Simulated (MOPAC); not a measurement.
**MNDOD run of [AlF4]− (fluoroaluminate)**

What is the vertical ionisation energy of [AlF4]− (fluoroaluminate) at MNDOD? 

The results are computed with MOPAC 23.2.5.

2 further runs of the same task are left out: 2 set aside as unsound or not needed.

## Step 1: Starting point

The species is [AlF4]− (5 atoms), meant as a singlet with charge -1. As SMILES, `[F][Al-]([F])([F])[F]`. The shape was relaxed beforehand at MNDOD.

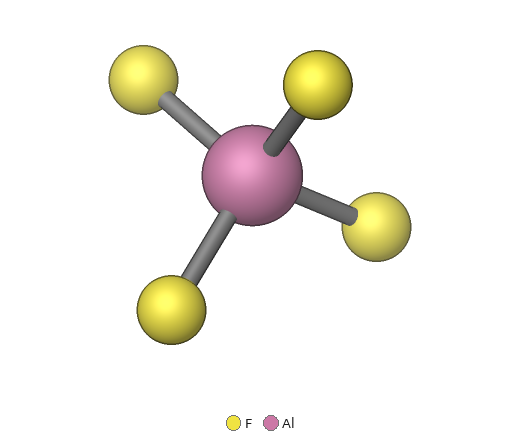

Viewed from a chosen angle; fluorine yellow, aluminium pink.

## Step 2: The harmonic vibrations at MNDOD

File input.mop:

```
MNDOD FORCE CHARGE=-1 THERMO(200,600,200) AUX(PRECISION=6) THREADS=1
job AlF4
[F][Al-]([F])([F])[F]
F     -0.116438 1    -0.309518 1     1.755373 1
Al     0.006013 1    -0.004532 1     0.006940 1
F     -1.400926 1     0.942901 1    -0.529676 1
F      0.043964 1    -1.555254 1    -0.864176 1
F      1.497419 1     0.903630 1    -0.333603 1
```

Run with:

```
$ mopac input.mop
```

input.out, shortened:

```text
MOPAC v23.2.5
MNDOD CALCULATION RESULTS
[...]
           Empirical Formula: F4 Al  =     5 atoms
      MOLECULAR POINT GROUP   :   Td
[...]
 DIPOLE           X         Y         Z       TOTAL
 POINT-CHG.    -8.544     0.000     0.000     8.544
 HYBRID         0.000     0.000     0.000     0.000
 SUM           -8.544     0.000     0.000     8.544
          GRADIENT NORM =   0.01885
[...]
          ZERO POINT ENERGY       6.168 KCAL/MOL
[...]
 FREQUENCY           171.28         F 1 -- Al2         +25.0% ( 42.4%)      0.0%
[...]
 FREQUENCY           269.00         F 1 -- Al2         +31.5% (117.7%)      0.0%
[...]
 FREQUENCY           661.20         F 1 -- Al2         +25.0% ( 47.1%)    100.0%
[...]
 FREQUENCY           834.69         Al2 -- F 5         +45.1% ( 89.5%)     98.9%
[...]
   TEMP. (K)   PARTITION FUNCTION   H.O.F.    ENTHALPY  HEAT CAPACITY ENTROPY
                                   KCAL/MOL   CAL/MOLE    CAL/K/MOL  CAL/K/MOL
 298.00  VIB.     0.9046D+01                  1838.0304    11.6348    10.5445
         ROT.     0.1292D+05                   888.3052     2.9809    21.7930
         INT.     0.1169D+06                  2726.3356    14.6157    32.3375
         TRA.     0.1010D+28                  1480.5087     4.9681    39.8032
         TOT.                     -458.498    4206.8443    19.5838    72.1406
 200.00  VIB.     0.3234D+01                   826.9171     8.8384     6.4672
         ROT.     0.7102D+04                   596.1780     2.9809    20.6043
[...]
           FORCE CONSTANT IN CARTESIAN COORDINATES (Millidynes/A)
    ATOM   CHEMICAL       X               Y               Z
   NUMBER   SYMBOL  FORCE CONSTANT  FORCE CONSTANT  FORCE CONSTANT
      1       F        4.337839        0.236130        0.236130
      2      Al        5.742001        5.742001        5.742001
      3       F        0.691881        3.882087        0.236130
      4       F        0.691822        1.147541        2.970735
      5       F        0.691923        1.147706        2.970469
[...]
 * JOB ENDED NORMALLY *
[...]
```

It took 0.1 s on 1 thread of AMD EPYC 7R43 (Zen 3), shared host.

## Step 3: Doublet neutral AlF4: a single-point energy at MNDOD

File calc.mop:

```
MNDOD UHF DOUBLET DISP 1SCF AUX(PRECISION=6) THREADS=1
energy of AlF4

F     -0.116438 +1    -0.309518 +1     1.755373 +1
Al     0.006013 +1    -0.004532 +1     0.006940 +1
F     -1.400926 +1     0.942901 +1    -0.529676 +1
F      0.043964 +1    -1.555254 +1    -0.864176 +1
F      1.497419 +1     0.903630 +1    -0.333603 +1
```

Run with:

```
$ mopac calc.mop
```

calc.out, shortened:

```text
MOPAC v23.2.5
MNDOD CALCULATION RESULTS
[...]
           Empirical Formula: F4 Al  =     5 atoms
      MOLECULAR POINT GROUP   :   Td
[...]
     SCF FIELD WAS ACHIEVED
[...]
                              SUM =       -257.59918 KCAL/MOL = FINAL HEAT OF FORMATION
          TOTAL ENERGY            =      -1970.08869 EV
          ELECTRONIC ENERGY       =      -3966.60675 EV
          CORE-CORE REPULSION     =       1996.51806 EV
          COSMO AREA              =        105.11 SQUARE ANGSTROMS
          COSMO VOLUME            =         89.75 CUBIC ANGSTROMS
          IONIZATION POTENTIAL    =         14.576527 EV
          ALPHA SOMO LUMO (EV)    =        -14.586  0.352
          BETA  SOMO LUMO (EV)    =        -14.577 -8.087
          NO. OF ALPHA ELECTRONS  =         16
          NO. OF BETA  ELECTRONS  =         15
          MOLECULAR WEIGHT        =        102.9751         POINT GROUP:  Td
[...]
                             CARTESIAN COORDINATES
   1    F       -0.116438000    -0.309518000     1.755373000
   2   Al        0.006013000    -0.004532000     0.006940000
   3    F       -1.400926000     0.942901000    -0.529676000
   4    F        0.043964000    -1.555254000    -0.864176000
   5    F        1.497419000     0.903630000    -0.333603000
           Empirical Formula: F4 Al  =     5 atoms
      MOLECULAR POINT GROUP   :   Td
[...]
              NET ATOMIC CHARGES AND DIPOLE CONTRIBUTIONS
  ATOM NO.   TYPE          CHARGE      No. of ELECS.   s-Pop       p-Pop       d-Pop
    1          F           0.223399        6.7766     1.84213     4.93447
    2         Al           0.633961        2.3660     0.53193     1.22718     0.60693
    3          F          -0.204433        7.2044     1.83121     5.37323
    4          F          -0.324682        7.3247     1.82829     5.49639
    5          F          -0.328246        7.3282     1.82821     5.50004
 DIPOLE           X         Y         Z       TOTAL
 POINT-CHG.    -1.160    -0.271     4.298     4.460
 HYBRID        -0.048    -0.042     0.283     0.290
 SUM           -1.208    -0.313     4.581     4.748
[...]
                    (S**2)  =    0.760213
[...]
 * JOB ENDED NORMALLY *
[...]
```

Wall time 0.1 s (1 thread of AMD EPYC 7R43 (Zen 3), shared host).

## Step 4: What came out

Level: MNDOD.

| quantity | value |
| --- | --- |
| run 2, MNDOD: heat of formation | -458.5 kcal/mol |
| doublet neutral AlF4: total energy | -72.39942 Eh |
| doublet neutral AlF4: dipole moment | 4.75 D |
| doublet neutral AlF4: HOMO energy (over α and β) | -14.58 eV |
| doublet neutral AlF4: LUMO energy (over α and β) | -8.09 eV |
| doublet neutral AlF4: heat of formation | -257.6 kcal/mol |
| doublet neutral AlF4: ⟨S²⟩ | 0.760 |
| vertical detachment energy (to the doublet neutral) | 8.712 eV |

What this shows: Removing an electron at fixed nuclei costs 8.71 eV (201 kcal/mol).
